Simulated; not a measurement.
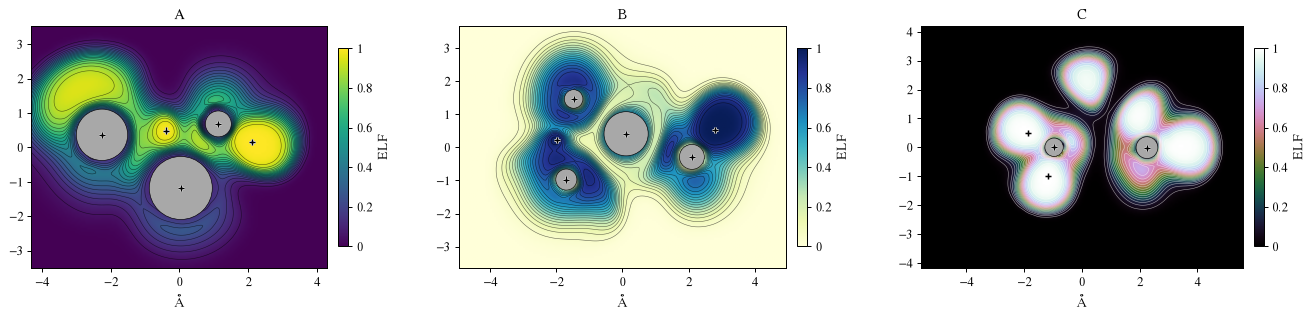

The electron localisation function of 3 systems, each on a plane through atoms (crosses mark nuclei in the plane; grey discs cover the cores).

These are results of an electronic-structure code, RKS PBE0-D4/def2-TZVPP, not measurements.

System 1: CH₆InNO, the plane of atoms N2, In1 and C5. A transition-state structure; geometry: PBE0-D4/def2-TZVP; core potentials replace the inner electrons of In.

```yaml
atoms:
  - { symbol: In, position_ang: [-0.4121, -0.2839, -0.5639] }
  - { symbol: N, position_ang: [1.4323, -1.0337, 0.5386] }
  - { symbol: O, position_ang: [0.1075, -1.9632, -1.2949] }
  - { symbol: H, position_ang: [1.0411, -1.7944, -0.3484] }
  - { symbol: C, position_ang: [-1.3625, 1.5427, -0.1137] }
  - { symbol: H, position_ang: [1.3957, -1.4096, 1.4784] }
  - { symbol: H, position_ang: [2.3554, -0.6415, 0.3974] }
  - { symbol: H, position_ang: [-2.3244, 1.6088, -0.6198] }
  - { symbol: H, position_ang: [-1.5085, 1.6094, 0.9643] }
  - { symbol: H, position_ang: [-0.7244, 2.3652, -0.4381] }
```

System 2: CH₈NSi (charge +1), the plane of atoms H9, N3 and H11. Geometry: PBE0-D4/def2-TZVP; at this geometry the atoms fall into two loosely joined parts.

```xyz
11

C    -1.5273    0.8209   -0.0799
Si    0.2564   -1.1311   -0.9057
N     1.4418   -0.2925    0.4478
H    -2.4937    1.0158   -0.5431
H    -1.0730    1.7420    0.2822
H    -1.6497    0.0893    0.7150
H    -0.4354   -1.8689    0.2173
H    -0.8985    0.4733   -0.9467
H     2.0815   -1.0030    0.8112
H     0.9479    0.0858    1.2559
H     2.0205    0.4498    0.0560
```

System 3: CH₈AsGa, the plane of atoms Ga1, C2 and H9. A transition-state structure; geometry: PBE0-D4/def2-TZVP.

```xyz
11

Ga   -0.9897    0.1339    0.3270
C     0.5122    1.3127   -0.6837
H    -2.0575   -0.3049   -0.7126
H    -1.1094    0.6378    1.7919
H     0.6342   -0.1231   -0.1854
As    0.8897   -1.8924    0.3837
H     1.3938    1.6240   -0.1221
H     0.7912    1.0315   -1.6998
H    -0.1535    2.1800   -0.7542
H    -0.3025   -2.6588   -0.1616
H     0.3916   -1.9406    1.8168
```

### Match each panel to its system.

Panel A is system 3, CH₈AsGa: the plane holds Ga, C, H and As. C–Ga (2.16 Å): the ELF peaks at about 0.85 in the valence shell of C, 0.8 Å from its nucleus, and is about 0.50 at the midpoint. Panel B is system 1, CH₆InNO: the plane holds In, N, O, H and C. In–O (1.90 Å): the ELF peaks at about 0.80 in the valence shell of O, 0.5 Å from its nucleus, and drops to about 0.20 between the two atoms. Panel C is system 2, CH₈NSi: the plane holds C, N and H. N–H (1.02 Å): the ELF climbs to about 1 towards the hydrogen, as it does in any bond to H: a covalent bond by its length.

Run times: 3 timed runs behind this (PBE0-D4/def2-TZVPP; inputs of 10 to 11 atoms) took 2.2 to 2.4 s of wall time each, on 2 to 8 threads of Arm Neoverse V1 or Arm Neoverse V2. Launch command of the longest: `dft run in.yaml --threads 2 --pin off --events-out ev --progress --plain --max-ram 4352MiB`. The hosts were shared with other jobs. The program was a development build.
